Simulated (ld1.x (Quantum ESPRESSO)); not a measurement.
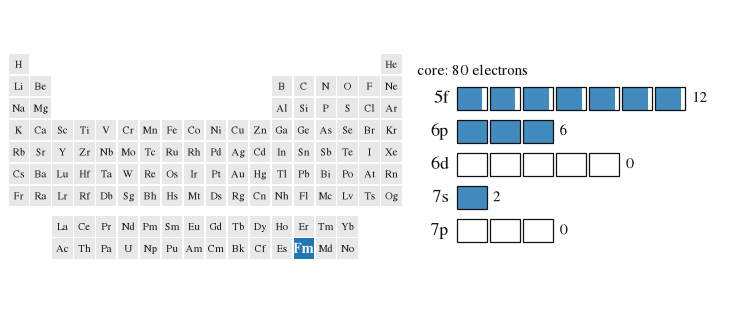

Left, the place of fermium in the periodic table; right, the valence shells of the reference configuration: a box for each of the 2l + 1 orbitals, shaded by the share of the shell that is filled, with the electron count at the right.

# Run report: Fm, pseudopotential generation (part 1 of 2)

System: fermium (Fm, Z = 100), core [Xe] 4f14 5d10 6s2, reference valence 5f12 6p6 6d0 7s2 7p0, valence charge 20.
Method: RRKJ potential, LDA (PZ), scalar-relativistic, made with ld1.x (Quantum ESPRESSO) 7.5.

Key numbers:

- outcome: generated, with a ghost state
- cutoffs needed: 120 Ry and 180 Ry (the cutoffs, on a coarse ladder, from which the occupation-weighted sum of valence levels, in a spherical-Bessel basis at the reference potential, stays within 10 and 1 mRy of its value at 400 Ry); ghost states and empty shells don't enter this sum
- ghost test: ghost state below the valence levels: s at -162.5 eV (spherical-Bessel basis up to 400 Ry, 20 bohr box)
- configuration tests: 2 of 9 tests not solved
- largest excitation error among the tests solved: +156 meV (all-electron minus pseudo) for 5f11 6p6 6d0 7s0 7p0
- range over which the phases arctan(r u′/u) at the test radius agree within 0.05 rad (a looser test near the poles than one of phase shifts): s: up to about 0.4 Ry; p: up to about 1.7 Ry; d: up to about 0.7 Ry; f: up to about 2.6 Ry
- hardware: 1 CPU thread, shared host
- wall time: 2.8 s

Remarks:

The potential has a bound ghost state, so it can't be used as it stands.

Input file:
```
 &input
   title='Fm', zed=100., rel=1, dft='PZ', iswitch=3,
   config='[Rn] 5f12 6d0 7s2 7p0',
   nld=4, rlderiv=4.50, eminld=-4.0, emaxld=5.0, deld=0.02
 /
 &inputp
   pseudotype=2, tm=.false., rho0=0.001, lloc=-2, rcloc=1.25,
   nlcc=.true., rcore=0.70,
   file_pseudopw='Fm.UPF', file_wfcaegen='ae.wfc', file_wfcncgen='nc.wfc', file_beta='beta', file_chi='chi'
 /
4
7S  1  0   2.00   0.00  3.20  3.20  0.0
6P  2  1   6.00   0.00  1.85  1.85  0.0
6D  3  2   0.00   0.00  4.15  4.15  0.0
5F  4  3  12.00   0.00  1.30  1.30  0.0
 &test
   configts(1)='5f12 6p6 6d0 7s2 7p0'
 /
```

Input of the test run:
```
 &input
   title='Fm', zed=100., rel=1, dft='PZ', iswitch=2,
   config='[Rn] 5f12 6d0 7s2 7p0'
 /
 &test
   file_pseudo='Fm.UPF', nconf=10,
   configts(1)='5f12 6p6 6d0 7s2 7p0',
   configts(2)='5f12 6p6 6d0 7s1 7p0',
   configts(3)='5f12 6p6 6d0 7s0 7p0',
   configts(4)='5f11 6p6 6d0 7s0 7p0',
   configts(5)='5f11 6p6 6d1 7s1 7p0',
   configts(6)='5f12 6p6 6d0 7s0 7p1',
   configts(7)='5f12 6p6 6d0.5 7s1.5 7p0',
   configts(8)='5f11 6p6 6d1 7s2 7p0',
   configts(9)='5f12 6p6 6d0 7s2 7p0', lsdts(9)=1,
   configts(10)='5f12 6p6 6d0 7s1 7p0', lsdts(10)=1
 /
```

Command:
```bash
ld1.x < Fm.in > Fm.out
```

The program's output:
```
     Program LD1 v.7.5
     --------------------------- All-electron run ----------------------------

     Fm
     scalar relativistic calculation

     atomic number is100.00
     dft =PZ   lsd =0 sic =0 latt =0  beta=0.20 tr2=1.0E-14
     Exchange-correlation= PZ
                           (   1   1   0   0   0   0   0)
     mesh =1297 r(mesh) =  98.97129 a.u. xmin = -7.00 dx = 0.01250
     1 Ry =  13.60569312 eV, c = 137.03599908

     n l     nl                  e(Ry)          e(Ha)          e(eV)
     1 0     1S 1( 2.00)    -10502.1948     -5251.0974   -142889.6391
     2 0     2S 1( 2.00)     -2029.2836     -1014.6418    -27609.8098
     2 1     2P 1( 6.00)     -1627.1967      -813.5983    -22139.1385
     3 0     3S 1( 2.00)      -525.4735      -262.7367     -7149.4312
     3 1     3P 1( 6.00)      -416.1347      -208.0674     -5661.8017
     4 0     4S 1( 2.00)      -140.0004       -70.0002     -1904.8025
     4 1     4P 1( 6.00)      -104.4663       -52.2331     -1421.3358
     3 2     3D 1(10.00)      -334.1395      -167.0697     -4546.1991
     5 0     5S 1( 2.00)       -32.1570       -16.0785      -437.5185
     5 1     5P 1( 6.00)       -20.7322       -10.3661      -282.0754
     4 2     4D 1(10.00)       -73.2527       -36.6264      -996.6541
     6 0     6S 1( 2.00)        -4.4360        -2.2180       -60.3554
     5 2     5D 1(10.00)       -10.0329        -5.0165      -136.5049
     4 3     4F 1(14.00)       -41.6592       -20.8296      -566.8023
     6 1     6P 1( 6.00)        -1.8467        -0.9234       -25.1259
     5 3     5F 1(12.00)        -0.3770        -0.1885        -5.1296
     6 2     6D 1( 0.00)        -0.0495        -0.0248        -0.6735
     7 0     7S 1( 2.00)        -0.3133        -0.1567        -4.2628
     7 1     7P 1( 0.00)        -0.0651        -0.0326        -0.8859

     final scf error:  3.7E-15 reached in  25 iterations

     Etot =  -69433.738031 Ry,  -34716.869016 Ha, -944694.132033 eV

     Ekin =   85305.246254 Ry,   42652.623127 Ha, 1160637.002319 eV
     Encl = -179202.865757 Ry,  -89601.432878 Ha,-2438179.198246 eV
     Eh   =   25532.662393 Ry,   12766.331196 Ha,  347389.569129 eV
     Exc  =   -1068.780922 Ry,    -534.390461 Ha,  -14541.505234 eV

     normalization and overlap integrals

     s(1S/1S) =  1.000000  <r> =   0.0120  <r2> =    0.0002  r(max) =   0.0069
     s(2S/2S) =  1.000000  <r> =   0.0502  <r2> =    0.0030  r(max) =   0.0421
     s(2P/2P) =  1.000000  <r> =   0.0481  <r2> =    0.0028  r(max) =   0.0372
     s(3S/3S) =  1.000000  <r> =   0.1300  <r2> =    0.0194  r(max) =   0.1203
     s(3P/3P) =  1.000000  <r> =   0.1364  <r2> =    0.0216  r(max) =   0.1249
     s(4S/4S) =  1.000000  <r> =   0.2792  <r2> =    0.0879  r(max) =   0.2678
     s(4P/4P) =  1.000000  <r> =   0.3050  <r2> =    0.1055  r(max) =   0.2886
     s(3D/3D) =  1.000000  <r> =   0.1247  <r2> =    0.0182  r(max) =   0.1023
     s(5S/5S) =  1.000000  <r> =   0.5656  <r2> =    0.3576  r(max) =   0.5392
     s(5P/5P) =  1.000000  <r> =   0.6430  <r2> =    0.4642  r(max) =   0.6110
     s(4D/4D) =  1.000000  <r> =   0.3151  <r2> =    0.1141  r(max) =   0.2922
     s(6S/6S) =  1.000000  <r> =   1.2498  <r2> =    1.7481  r(max) =   1.1415
     s(5D/5D) =  1.000000  <r> =   0.7432  <r2> =    0.6275  r(max) =   0.6753
     s(4F/4F) =  1.000000  <r> =   0.3047  <r2> =    0.1078  r(max) =   0.2484
     s(6P/6P) =  1.000000  <r> =   1.6116  <r2> =    2.9428  r(max) =   1.3942
     s(5F/5F) =  1.000000  <r> =   1.1257  <r2> =    1.6002  r(max) =   0.8248
     s(6D/6D) =  1.000000  <r> =   4.0126  <r2> =   20.9049  r(max) =   2.4165
     s(7S/7S) =  1.000000  <r> =   3.7941  <r2> =   16.4160  r(max) =   3.1419
     s(7P/7P) =  1.000000  <r> =   6.1768  <r2> =   44.3178  r(max) =   4.9895

     ------------------------ End of All-electron run ------------------------

     --------------------- Generating NC pseudopotential ---------------------

      Generating local potential from pseudized AE potential:
      Matching radius rcloc =   1.2500
      Enforcing V''(0)=0 (lloc=-2)

      Local pseudo, rcloc= 1.246 Estimated cut-off energy=    20.78 Ry

      Computing core charge for nlcc:

       r > 0.70 : true rho core
       r < 0.70 : rho core = a sin(br)/r    a=  75.39  b=   3.44

      Integrated core pseudo-charge :  25.88

      Wfc   7S  rcut= 3.221  Estimated cut-off energy=        4.31 Ry
      Using 4 Bessel functions for this wfc, rho(0) = 0.001
      This function has    0 nodes for 0 < r <    3.221

      Wfc   6P  rcut= 1.859  Estimated cut-off energy=       51.91 Ry
      This function has    0 nodes for 0 < r <    1.859

      Wfc   6D  rcut= 4.136  Estimated cut-off energy=       13.59 Ry
      This function has    0 nodes for 0 < r <    4.136

      Wfc   5F  rcut= 1.310  Estimated cut-off energy=      172.85 Ry
      This function has    0 nodes for 0 < r <    1.310

     ------------------- End of pseudopotential generation -------------------

     --------------------------- All-electron run ----------------------------

     Fm
     scalar relativistic calculation

     atomic number is100.00
     dft =PZ   lsd =0 sic =0 latt =0  beta=0.20 tr2=1.0E-14
     Exchange-correlation= PZ
                           (   1   1   0   0   0   0   0)
     mesh =1297 r(mesh) =  98.97129 a.u. xmin = -7.00 dx = 0.01250
     1 Ry =  13.60569312 eV, c = 137.03599908

     n l     nl                  e(Ry)          e(Ha)          e(eV)
     1 0     1S 1( 2.00)    -10502.1948     -5251.0974   -142889.6391
     2 0     2S 1( 2.00)     -2029.2836     -1014.6418    -27609.8098
     2 1     2P 1( 6.00)     -1627.1967      -813.5983    -22139.1385
     3 0     3S 1( 2.00)      -525.4735      -262.7367     -7149.4312
     3 1     3P 1( 6.00)      -416.1347      -208.0674     -5661.8017
     4 0     4S 1( 2.00)      -140.0004       -70.0002     -1904.8025
     4 1     4P 1( 6.00)      -104.4663       -52.2331     -1421.3358
     3 2     3D 1(10.00)      -334.1395      -167.0697     -4546.1991
     5 0     5S 1( 2.00)       -32.1570       -16.0785      -437.5185
     5 1     5P 1( 6.00)       -20.7322       -10.3661      -282.0754
     4 2     4D 1(10.00)       -73.2527       -36.6264      -996.6541
     6 0     6S 1( 2.00)        -4.4360        -2.2180       -60.3554
     5 2     5D 1(10.00)       -10.0329        -5.0165      -136.5049
     4 3     4F 1(14.00)       -41.6592       -20.8296      -566.8023
     6 1     6P 1( 6.00)        -1.8467        -0.9234       -25.1259
     5 3     5F 1(12.00)        -0.3770        -0.1885        -5.1296
     6 2     6D 1( 0.00)        -0.0495        -0.0248        -0.6735
     7 0     7S 1( 2.00)        -0.3133        -0.1567        -4.2628
     7 1     7P 1( 0.00)        -0.0651        -0.0326        -0.8859

     final scf error:  3.7E-15 reached in  25 iterations

     Etot =  -69433.738031 Ry,  -34716.869016 Ha, -944694.132033 eV

     Ekin =   85305.246254 Ry,   42652.623127 Ha, 1160637.002319 eV
     Encl = -179202.865757 Ry,  -89601.432878 Ha,-2438179.198246 eV
     Eh   =   25532.662393 Ry,   12766.331196 Ha,  347389.569129 eV
     Exc  =   -1068.780922 Ry,    -534.390461 Ha,  -14541.505234 eV

     normalization and overlap integrals

     s(1S/1S) =  1.000000  <r> =   0.0120  <r2> =    0.0002  r(max) =   0.0069
     s(2S/2S) =  1.000000  <r> =   0.0502  <r2> =    0.0030  r(max) =   0.0421
     s(2P/2P) =  1.000000  <r> =   0.0481  <r2> =    0.0028  r(max) =   0.0372
     s(3S/3S) =  1.000000  <r> =   0.1300  <r2> =    0.0194  r(max) =   0.1203
     s(3P/3P) =  1.000000  <r> =   0.1364  <r2> =    0.0216  r(max) =   0.1249
     s(4S/4S) =  1.000000  <r> =   0.2792  <r2> =    0.0879  r(max) =   0.2678
     s(4P/4P) =  1.000000  <r> =   0.3050  <r2> =    0.1055  r(max) =   0.2886
     s(3D/3D) =  1.000000  <r> =   0.1247  <r2> =    0.0182  r(max) =   0.1023
     s(5S/5S) =  1.000000  <r> =   0.5656  <r2> =    0.3576  r(max) =   0.5392
     s(5P/5P) =  1.000000  <r> =   0.6430  <r2> =    0.4642  r(max) =   0.6110
     s(4D/4D) =  1.000000  <r> =   0.3151  <r2> =    0.1141  r(max) =   0.2922
     s(6S/6S) =  1.000000  <r> =   1.2498  <r2> =    1.7481  r(max) =   1.1415
     s(5D/5D) =  1.000000  <r> =   0.7432  <r2> =    0.6275  r(max) =   0.6753
     s(4F/4F) =  1.000000  <r> =   0.3047  <r2> =    0.1078  r(max) =   0.2484
     s(6P/6P) =  1.000000  <r> =   1.6116  <r2> =    2.9428  r(max) =   1.3942
     s(5F/5F) =  1.000000  <r> =   1.1257  <r2> =    1.6002  r(max) =   0.8248
     s(6D/6D) =  1.000000  <r> =   4.0126  <r2> =   20.9049  r(max) =   2.4165
     s(7S/7S) =  1.000000  <r> =   3.7941  <r2> =   16.4160  r(max) =   3.1419
     s(7P/7P) =  1.000000  <r> =   6.1768  <r2> =   44.3178  r(max) =   4.9895

     ------------------------ End of All-electron run ------------------------

     Computing logarithmic derivative in   4.48662
     Computing logarithmic derivative in   4.48662
     Computing the partial wave expansion
     R is outside the sphere for l=    0 j= 0.00
     R is outside the sphere for l=    1 j= 0.00
     R is outside the sphere for l=    2 j= 0.00
     R is outside the sphere for l=    3 j= 0.00

     ---------------------- Testing the pseudopotential ----------------------

     Fm
     scalar relativistic calculation

     atomic number is100.00   valence charge is 20.00
     dft =PZ   lsd =0 sic =0 latt =0  beta=0.20 tr2=1.0E-14
     mesh =1297 r(mesh) =  98.97129 xmin = -7.00 dx = 0.01250

     n l     nl             e AE (Ry)        e PS (Ry)    De AE-PS (Ry)
     4 3     5F   1(12.00)       -0.37702       -0.37702       -0.00000
     2 1     6P   1( 6.00)       -1.84672       -1.84673        0.00000
     3 2     6D   1( 0.00)       -0.04950       -0.04950        0.00000
     1 0     7S   1( 2.00)       -0.31331       -0.31331        0.00000
     3 1     7P   1( 0.00)       -0.06511       -0.06611        0.00100

     eps = 8.3E-15  iter =  4

     Etot =  -69433.738031 Ry,  -34716.869016 Ha, -944694.132033 eV
     Etotps =  -334.609397 Ry,    -167.304699 Ha,   -4552.592774 eV

     Ekin =     223.476789 Ry,     111.738394 Ha,    3040.556609 eV
     Encl =    -633.739637 Ry,    -316.869818 Ha,   -8622.467019 eV
     Ehrt =     248.068959 Ry,     124.034479 Ha,    3375.150129 eV
     Ecxc =    -113.780278 Ry,     -56.890139 Ha,   -1548.059541 eV
     (Ecc =     -74.746259 Ry,     -37.373129 Ha,   -1016.974660 eV)
     Epseu=     -58.635231 Ry,     -29.317615 Ha,    -797.772953 eV

     ---------------------- End of pseudopotential test ----------------------
```

Output of the test run (extracts):
```
     ---------------------- Testing the pseudopotential ----------------------

     Fm
     scalar relativistic calculation

     atomic number is100.00   valence charge is 20.00
     dft =PZ   lsd =0 sic =0 latt =0  beta=0.20 tr2=1.0E-14
     mesh =1297 r(mesh) =  98.97129 xmin = -7.00 dx = 0.01250

     n l     nl             e AE (Ry)        e PS (Ry)    De AE-PS (Ry)
     4 3     5F   1(12.00)       -0.37702       -0.37702       -0.00000
     2 1     6P   1( 6.00)       -1.84672       -1.84673        0.00000
     3 2     6D   1( 0.00)       -0.04950       -0.04950        0.00000
     1 0     7S   1( 2.00)       -0.31331       -0.31331        0.00000
     3 1     7P   1( 0.00)       -0.06511       -0.06611        0.00100

     eps = 3.8E-15  iter = 24

     Etot =  -69433.738031 Ry,  -34716.869016 Ha, -944694.132032 eV
     Etotps =  -334.609397 Ry,    -167.304699 Ha,   -4552.592772 eV

     Ekin =     223.476790 Ry,     111.738395 Ha,    3040.556620 eV
     Encl =    -633.739637 Ry,    -316.869818 Ha,   -8622.467020 eV
     Ehrt =     248.068959 Ry,     124.034479 Ha,    3375.150124 eV
     Ecxc =    -113.780278 Ry,     -56.890139 Ha,   -1548.059541 eV
     (Ecc =     -74.746259 Ry,     -37.373129 Ha,   -1016.974660 eV)
     Epseu=     -58.635231 Ry,     -29.317615 Ha,    -797.772955 eV

     ---------------------- End of pseudopotential test ----------------------

     ---------------------- Testing the pseudopotential ----------------------

     Fm
     scalar relativistic calculation

     atomic number is100.00   valence charge is 20.00
     dft =PZ   lsd =0 sic =0 latt =0  beta=0.20 tr2=1.0E-14
     mesh =1297 r(mesh) =  98.97129 xmin = -7.00 dx = 0.01250

     n l     nl             e AE (Ry)        e PS (Ry)    De AE-PS (Ry)
     4 3     5F   1(12.00)       -0.88492       -0.87801       -0.00691  !
     2 1     6P   1( 6.00)       -2.35617       -2.35244       -0.00374
     3 2     6D   1( 0.00)       -0.47989       -0.47716       -0.00273
     1 0     7S   1( 1.00)       -0.72703       -0.72696       -0.00007
     3 1     7P   1( 0.00)       -0.38688       -0.38882        0.00194

     eps = 9.3E-15  iter = 20

     Etot =  -69433.222675 Ry,  -34716.611338 Ha, -944687.120263 eV
     Etotps =  -334.093748 Ry,    -167.046874 Ha,   -4545.577015 eV
     dEtot_ae =       0.515356 Ry
     dEtot_ps =       0.515649 Ry,   Delta E=      -0.000293 Ry

     Ekin =     223.743892 Ry,     111.871946 Ha,    3044.190733 eV
     Encl =    -623.804333 Ry,    -311.902167 Ha,   -8487.290329 eV
     Ehrt =     238.304032 Ry,     119.152016 Ha,    3242.291532 eV
     Ecxc =    -113.464481 Ry,     -56.732241 Ha,   -1543.762910 eV
     (Ecc =     -74.746259 Ry,     -37.373129 Ha,   -1016.974660 eV)
     Epseu=     -58.872858 Ry,     -29.436429 Ha,    -801.006040 eV

     ---------------------- End of pseudopotential test ----------------------

     ---------------------- Testing the pseudopotential ----------------------

     Fm
     scalar relativistic calculation

     atomic number is100.00   valence charge is 20.00
     dft =PZ   lsd =0 sic =0 latt =0  beta=0.20 tr2=1.0E-14
     mesh =1297 r(mesh) =  98.97129 xmin = -7.00 dx = 0.01250

     n l     nl             e AE (Ry)        e PS (Ry)    De AE-PS (Ry)
     4 3     5F   1(12.00)       -1.46633       -1.45332       -0.01301  !
     2 1     6P   1( 6.00)       -2.93772       -2.93308       -0.00464
     3 2     6D   1( 0.00)       -0.97448       -0.96791       -0.00657  !
     1 0     7S   1( 0.00)       -1.16798       -1.16798        0.00000
     3 1     7P   1( 0.00)       -0.72749       -0.73308        0.00559  !

     eps = 3.5E-15  iter = 17

     Etot =  -69432.274701 Ry,  -34716.137351 Ha, -944674.222415 eV
     Etotps =  -333.143807 Ry,    -166.571903 Ha,   -4532.652402 eV
     dEtot_ae =       1.463330 Ry
     dEtot_ps =       1.465590 Ry,   Delta E=      -0.002260 Ry

     Ekin =     224.225169 Ry,     112.112585 Ha,    3050.738841 eV
     Encl =    -612.418054 Ry,    -306.209027 Ha,   -8332.372105 eV
     Ehrt =     227.582517 Ry,     113.791259 Ha,    3096.417887 eV
     Ecxc =    -113.136627 Ry,     -56.568313 Ha,   -1539.302224 eV
     (Ecc =     -74.746259 Ry,     -37.373129 Ha,   -1016.974660 eV)
     Epseu=     -59.396812 Ry,     -29.698406 Ha,    -808.134801 eV

     ---------------------- End of pseudopotential test ----------------------

     ---------------------- Testing the pseudopotential ----------------------

     Fm
     scalar relativistic calculation

     atomic number is100.00   valence charge is 20.00
     dft =PZ   lsd =0 sic =0 latt =0  beta=0.20 tr2=1.0E-14
     mesh =1297 r(mesh) =  98.97129 xmin = -7.00 dx = 0.01250

     n l     nl             e AE (Ry)        e PS (Ry)    De AE-PS (Ry)
     4 3     5F   1(11.00)       -2.57980       -2.57362       -0.00618  !
     2 1     6P   1( 6.00)       -3.92500       -3.91914       -0.00586  !
     3 2     6D   1( 0.00)       -1.74911       -1.70635       -0.04276  !
     1 0     7S   1( 0.00)       -1.81557       -1.81557        0.00000
     3 1     7P   1( 0.00)       -1.24899       -1.26303        0.01404  !

     eps = 6.9E-15  iter = 15

     Etot =  -69430.258737 Ry,  -34715.129368 Ha, -944646.793825 eV
     Etotps =  -331.141569 Ry,    -165.570784 Ha,   -4505.410566 eV
     dEtot_ae =       3.479294 Ry
     dEtot_ps =       3.467828 Ry,   Delta E=       0.011466 Ry

     Ekin =     216.500345 Ry,     108.250173 Ha,    2945.637261 eV
     Encl =    -588.154294 Ry,    -294.077147 Ha,   -8002.246826 eV
     Ehrt =     208.506982 Ry,     104.253491 Ha,    2836.882009 eV
     Ecxc =    -111.723188 Ry,     -55.861594 Ha,   -1520.071405 eV
     (Ecc =     -74.746259 Ry,     -37.373129 Ha,   -1016.974660 eV)
     Epseu=     -56.271415 Ry,     -28.135708 Ha,    -765.611604 eV

     ---------------------- End of pseudopotential test ----------------------

     ---------------------- Testing the pseudopotential ----------------------

     Fm
     scalar relativistic calculation

     atomic number is100.00   valence charge is 20.00
     dft =PZ   lsd =0 sic =0 latt =0  beta=0.20 tr2=1.0E-14
     mesh =1297 r(mesh) =  98.97129 xmin = -7.00 dx = 0.01250

     n l     nl             e AE (Ry)        e PS (Ry)    De AE-PS (Ry)
     4 3     5F   1(11.00)       -1.22125       -2.57362        1.35237  !
     2 1     6P   1( 6.00)       -2.58378       -3.91914        1.33536  !
     3 2     6D   1( 1.00)       -0.57945       -0.52526       -0.05419  !
     1 0     7S   1( 1.00)       -0.79376       -1.25324        0.45948  !
     3 1     7P   1( 0.00)       -0.42236       -0.39159       -0.03077  !

     eps = 4.0E-15  iter = 38

     Etot =  -69432.696658 Ry,  -34716.348329 Ha, -944679.963425 eV
     Etotps =  -332.920072 Ry,    -166.460036 Ha,   -4529.608328 eV
     dEtot_ae =       1.041373 Ry
     dEtot_ps =       1.689325 Ry,   Delta E=      -0.647952 Ry

     Ekin =     214.721842 Ry,     107.360921 Ha,    2921.439483 eV
     Encl =    -588.154291 Ry,    -294.077145 Ha,   -8002.246788 eV
     Ehrt =     208.506980 Ry,     104.253490 Ha,    2836.881987 eV
     Ecxc =    -111.723187 Ry,     -55.861594 Ha,   -1520.071402 eV
     (Ecc =     -74.746259 Ry,     -37.373129 Ha,   -1016.974660 eV)
     Epseu=     -56.271415 Ry,     -28.135708 Ha,    -765.611608 eV

     ---------------------- End of pseudopotential test ----------------------
```

(Continued in part 2.)
